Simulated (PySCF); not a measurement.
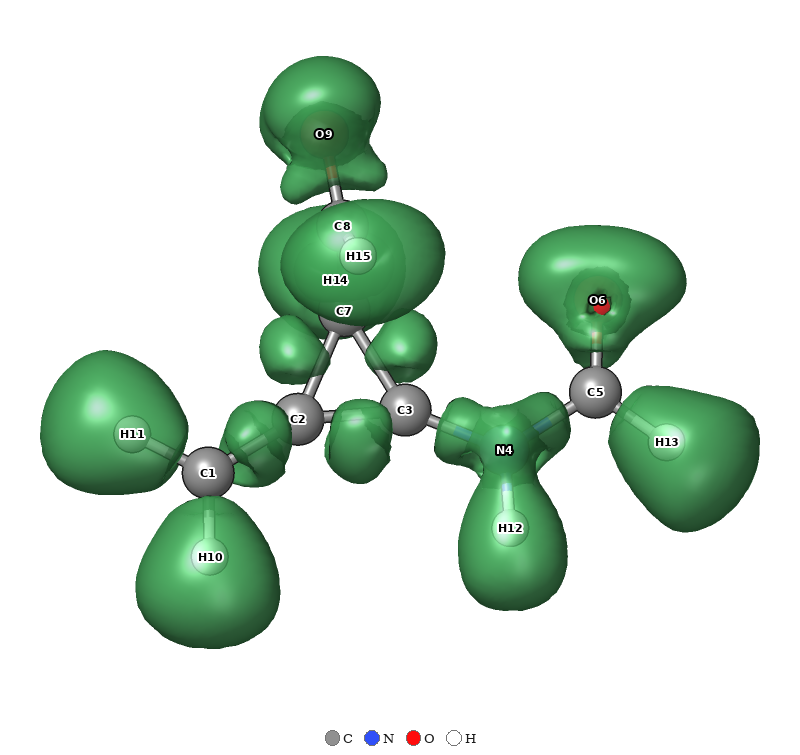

The picture shows: C6H6NO2 (doublet). Isosurface of the ELF at 0.75 (green), seen across its widest extent. Core shells and regions of very low density are left out.

Geometry: GFN2-xTB.

Computed with UKS B3LYP, pcH-1 on C H N O, non-relativistic, mean-field spin-orbit, GIAO (PySCF 2.14.0, density-fitted response routines).

```xyz
15

C    -1.3160   -1.9619    1.0694
C    -0.7528   -0.9483    0.4058
C     0.2420   -0.3640   -0.3111
N     1.4833   -0.3658   -0.8320
C     2.0509    0.7045   -1.4848
O     1.5122    1.7645   -1.6624
C    -0.9493    0.4896   -0.0653
C    -0.8929    1.5746    0.9380
O    -1.6032    2.5403    0.9478
H    -0.8094   -2.9053    1.1746
H    -2.2899   -1.8628    1.5116
H     2.0175   -1.2214   -0.7353
H     3.0718    0.4615   -1.8234
H    -1.6400    0.6955   -0.8792
H    -0.1287    1.4071    1.7244
```

Identify the bonds, lone pairs and shells in this picture.

At this value the surface marks out five regions between bonded C–C atoms (shared pairs), six regions around hydrogen nuclei and two regions on O in which the atom's valence shell and bonds are merged.

Values along some short contacts:
C–O (1.20 Å): the ELF peaks at about 0.85 between the atoms: a short, multiple covalent bond. C–C (1.34 Å): the ELF peaks at about 0.95 between the atoms (a short, multiple covalent bond).

Time and hardware: the PySCF run behind this (15 atoms in its input) took 70 s of wall time on one thread of Arm Neoverse V2, with a peak memory of 0.98 GiB. The host was shared, so the time is rough.
